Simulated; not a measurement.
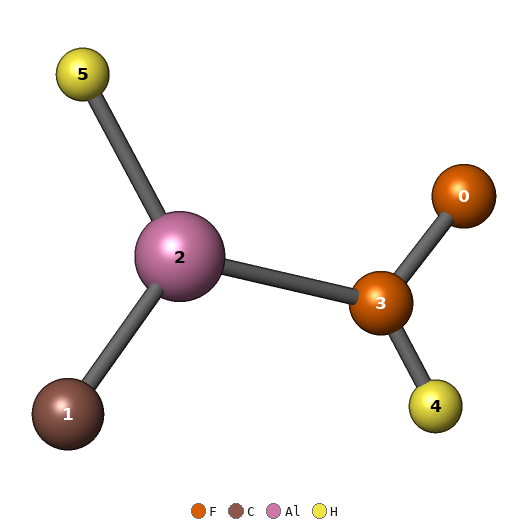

Starting geometry of the run. Atoms are numbered from 0, in the order of the input.

The calculation was set up as follows.

```yaml
crystal:
  periodic: [false, false, false]
  atoms:
    - {symbol: F, position_ang: [-0.527023, 1.781390, -0.502296]}
    - {symbol: C, position_ang: [0.687894, -2.160313, 0.214799]}
    - {symbol: Al, position_ang: [0.123501, -0.599062, 0.587732]}
    - {symbol: F, position_ang: [-0.129224, 0.670075, -0.718481]}
    - {symbol: H, position_ang: [0.012809, 0.592040, -1.613935]}
    - {symbol: H, position_ang: [-0.125075, -0.467585, 2.172299]}
basis:
  gaussian: {orbitals: def2-SVPD}
total_charge: -1
hamiltonian: {xc: pbe, dispersion: d4}
relax: {f_tol: 0.03, max_steps: 250}
```

Command:

```sh
dft run in.yaml --threads 2 --pin off --events-out ev --progress --plain --max-ram 4352MiB
```

Output (its end):

```
mean field -13081.42510857 eV, -480.7335058317 hartree, gradient 1.6e-5 eV, S^2 0.000000; 4 other end points of the search recorded, 0 dependent functions left out
the calculation of the forces begins
reference -13081.42516184 eV, -480.7335077894 hartree; 20, 20 occupied and 86, 86 virtual orbitals, 896 factors
Total energy: -13081.50887853 eV, -480.7365843206 hartree
Atom 0 at    -0.680379     2.483670    -1.126778 Å, force    -0.000089     0.000420    -0.000177 eV/Å
Atom 1 at     0.914847    -2.888309     0.330693 Å, force     0.000132    -0.000201     0.000048 eV/Å
Atom 2 at     0.284181    -1.078215     0.573601 Å, force    -0.000253     0.001104    -0.002223 eV/Å
Atom 3 at     0.042754     0.153839    -0.704402 Å, force     0.000369    -0.000745    -0.000627 eV/Å
Atom 4 at    -0.399277     1.570045    -0.942313 Å, force     0.000095    -0.000368     0.000042 eV/Å
Atom 5 at    -0.119245    -0.424485     2.009317 Å, force    -0.000254    -0.000211     0.002938 eV/Å
Dipole moment:    -0.253143     0.861045    -0.243815 e Å
```

Run time: the calculation behind this (6 atoms in its input) needed 38 s of wall time on 2 threads of Arm Neoverse V1. The host was shared with other jobs. The program was a development build.
